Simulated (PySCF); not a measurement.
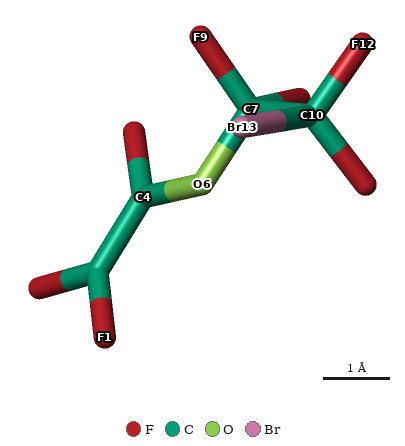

Figure 1. The structure as given in the input (stick view, seen at a tilt; atoms are numbered from 1 in the order of the input).

# Run report: C$_{4}$BrF$_{7}$O, NMR shielding calculation

The run: NMR shielding calculation of C$_{4}$BrF$_{7}$O, SMILES FC(F)=C(F)OC(F)(F)C(F)(F)Br. Method and program: GIAO KT3/pcSseg-1 NMR shielding, non-relativistic, gas phase (PySCF 2.14.0).

The geometry comes from this level: GFN2-xTB. Figures and captions count atoms from 1; the log counts them from 0 in places.

The input:
```
{"job": {"kind": "nmr", "xc": "KT3", "basis": "pcSseg-1", "pop": false}, "charge": 0, "multiplicity": 1}
F      2.714706    -0.836626    -1.078375
C      2.561342    -0.546641     0.197739
F      3.687692    -0.650472     0.873862
C      1.400915    -0.186447     0.739827
F      1.281771     0.097174     2.028556
O      0.259328    -0.086493    -0.028588
C     -0.919308     0.217185     0.566248
F     -1.249356    -0.661552     1.531736
F     -0.898686     1.427379     1.157609
C     -2.005789     0.211659    -0.537491
F     -2.086936    -0.997549    -1.090769
F     -3.196627     0.502660    -0.020809
Br    -1.551686     1.510016    -1.893283
```

The first line tells a small driver script what to run in PySCF; the rest is the geometry in Å.

Run as:
```bash
OMP_NUM_THREADS=1 python <driver script> task.json out
```

What the program printed:
```
start: PBE on a coarse grid of 67116 points
cycle   1  E = -3498.7392693082  dE =  1.243e+00  |g| = 1.514e+00  |ddm| = 3.653e+00
cycle   2  E = -3497.7774360735  dE =  9.618e-01  |g| = 2.854e+00  |ddm| = 2.384e+00
cycle   3  E = -3499.0176894875  dE = -1.240e+00  |g| = 3.362e-01  |ddm| = 1.804e+00
cycle   4  E = -3499.0281421997  dE = -1.045e-02  |g| = 1.784e-01  |ddm| = 3.071e-01
cycle   5  E = -3499.0332546797  dE = -5.112e-03  |g| = 6.498e-02  |ddm| = 1.697e-01
cycle   6  E = -3499.0339713525  dE = -7.167e-04  |g| = 2.377e-02  |ddm| = 6.081e-02
cycle   7  E = -3499.0340995668  dE = -1.282e-04  |g| = 5.224e-03  |ddm| = 2.231e-02
final grid: 141954 points
cycle   8  E = -3521.0059054242  dE = -1.691e-02  |g| = 5.824e-01  |ddm| = 5.416e-01
cycle   9  E = -3520.9537172521  dE =  5.219e-02  |g| = 8.040e-01  |ddm| = 7.370e-01
cycle  10  E = -3521.0314882511  dE = -7.777e-02  |g| = 1.799e-01  |ddm| = 5.393e-01
cycle  11  E = -3521.0365839072  dE = -5.096e-03  |g| = 2.843e-02  |ddm| = 1.256e-01
cycle  12  E = -3521.0367508776  dE = -1.670e-04  |g| = 7.718e-03  |ddm| = 2.722e-02
cycle  13  E = -3521.0367643007  dE = -1.342e-05  |g| = 3.545e-03  |ddm| = 8.795e-03
cycle  14  E = -3521.0367623457  dE =  1.955e-06  |g| = 8.847e-04  |ddm| = 3.380e-03
cycle  15  E = -3521.0367678398  dE = -5.494e-06  |g| = 1.977e-04  |ddm| = 8.871e-04
cycle  16  E = -3521.0367651657  dE =  2.674e-06  |g| = 7.983e-05  |ddm| = 1.907e-04
converged SCF energy = -3521.0367651657

GIAO shielding tensors (ppm)
atom      isotropic    diamagn.    paramagn.     s11        s22        s33       span
  0 F      287.749     475.237    -187.488    259.399    275.498    328.349     68.950
  1 C       33.728     249.226    -215.498     11.350     27.810     62.025     50.674
  2 F      288.191     468.090    -179.899    265.439    276.634    322.500     57.060
  3 C       42.484     251.049    -208.565     20.356     35.754     71.342     50.986
  4 F      313.626     472.254    -158.629    269.867    303.896    367.115     97.248
  5 O      174.513     402.167    -227.654    149.322    166.070    208.148     58.825
  6 C       63.511     240.455    -176.944     50.468     64.227     75.837     25.369
  7 F      264.462     473.848    -209.386    180.144    275.180    338.063    157.919
  8 F      248.672     473.708    -225.035    165.397    253.144    327.476    162.080
  9 C       49.556     244.066    -194.510     25.407     53.394     69.866     44.458
 10 F      229.374     472.896    -243.522    145.460    254.792    287.870    142.409
 11 F      234.581     466.956    -232.375    147.552    260.183    296.007    148.455
 12 Br    1755.199    3126.232   -1371.033   1048.519   1298.546   2918.532   1870.013
```

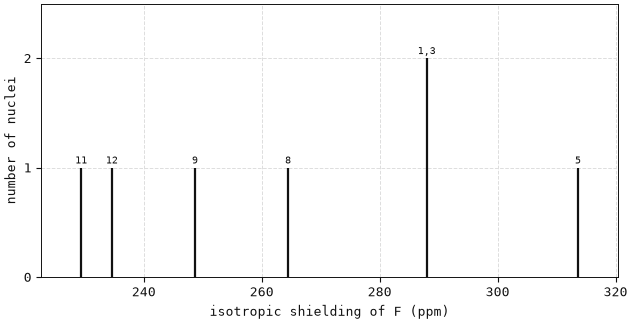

Figure 2. Isotropic shieldings of the fluorine nuclei in this fixed geometry, labelled by atom number; shielding grows to the right, so chemical shift grows to the left. The least shielded is F11 (229.4 ppm), the most shielded F5 (313.6 ppm).

Results in brief:

- outcome: converged
- total energy: −3521.036765 hartree
- HOMO: −6.29 eV
- LUMO: −1.96 eV
- dipole moment: 0.59 D
- isotropic shielding, F: 229.4 to 313.6 ppm
- isotropic shielding, C: 33.7 to 63.5 ppm
- isotropic shielding, O: 174.5 ppm
- isotropic shielding, Br: 1755.2 ppm
- hardware: 1 CPU thread, shared host
- wall time: 12 s
- peak memory: 0.55 GiB

Notes:

Spin–orbit coupling is left out, which matters for the heavy atoms.

Hardware used: one thread of Arm Neoverse V1. The machine was shared with other jobs.
